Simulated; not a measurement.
System: PdPtS$_{3}$, space group Pm-3m (No. 221), 5 atoms in the cell.

Space group Pm-3m (No. 221). a = 4.629 Å, b = 4.629 Å, c = 4.629 Å, α = 90.00°, β = 90.00°, γ = 90.00°
```csv
atom,site,symmetry,x,y,z
Pd,1b,m-3m,0.5000,0.5000,0.5000
Pt,1a,m-3m,0.0000,0.0000,0.0000
S,3c,4/mm.m,0.5000,0.5000,0.0000
```

Level of theory: DFT PBE, scalar-relativistic, plane waves, PAW, no spin polarisation, 8×8×8 k mesh, 420 eV cutoff.

What will the band structure look like? The path is Γ–X–M–Γ–R–X|R–M.

A metal: 6 bands cross the Fermi level along this path. Bands cross the Fermi level on every line of the path. At M the nearest levels lie 0.98 eV below and 0.50 eV above the Fermi level.

The structure is an invented one, so it need not be a known or stable phase. Spin-orbit coupling is left out, which matters for Pt.

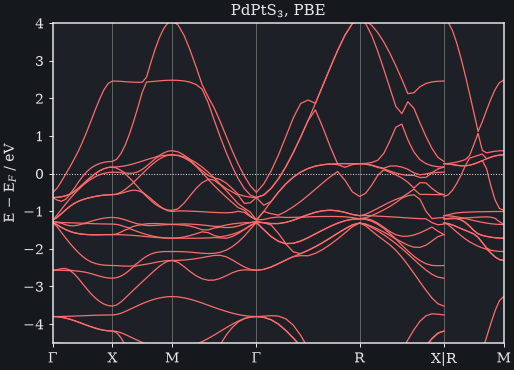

Band structure. Energies are counted from the Fermi level.

Cost: the PBE single point behind this (5 atoms in its input) took 50 s (wall time) on one thread of Arm Neoverse V2, with a peak memory of 0.46 GiB. The host was shared with other jobs. The program was a development build.
